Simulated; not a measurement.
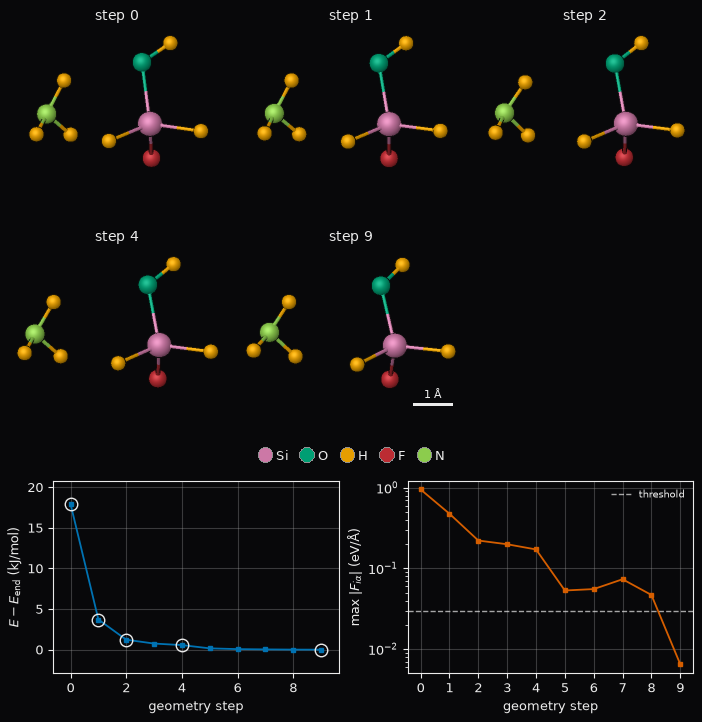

Frames of a relaxation of SiNH6OF, marked on the history of the run. Style: ball-and-stick. Shown at a tilt.

The run was meant to prepare an end point of a later path (reaction) calculation, from a guessed geometry; whether the relaxed structure still is that end point isn't judged here.

All numbers below come from RHF/def2-SVP. (no spin polarisation; force threshold 0.03 eV/Å; at most 50 steps)

### Describe the path.

The atom that moves furthest after the best rigid fit is an H atom (0.53 Å). By element the largest moves are H 0.53 Å, N 0.39 Å, Si 0.33 Å, O 0.25 Å, F 0.20 Å. Near-neighbour distances that change, for instance: O–Si 1.656 → 1.634 Å, H–N 1.024 → 1.005 Å, H–Si 1.459 → 1.464 Å, H–N 1.001 → 1.005 Å. Among the angles between lasting bonds that change: Si–O–H 119.1° → 122.0°, H–N–H 109.9° → 107.2°, O–Si–H 109.2° → 111.6°. The energy falls by 17.9 kJ/mol in 9 geometry steps. The largest force component goes from 0.95 to 0.0065 eV/Å. Cost: 17 s on 1 thread of Arm Neoverse V2 (shared host), peak memory 0.16 GiB. From step 0 to 1: an H atom moves most (0.20 Å), energy −14.2 kJ/mol. From step 1 to 2: an H atom moves most (0.15 Å), energy −2.49 kJ/mol. From step 2 to 4: an H atom moves most (0.10 Å), energy −0.66 kJ/mol. From step 4 to 9: an H atom moves most (0.20 Å), energy −0.56 kJ/mol.

Limits of the set-up: the start holds two separate molecules, 2.2 Å apart at their closest, whose relative position is a soft coordinate and is computed without a dispersion correction; Hartree-Fock leaves out electron correlation.
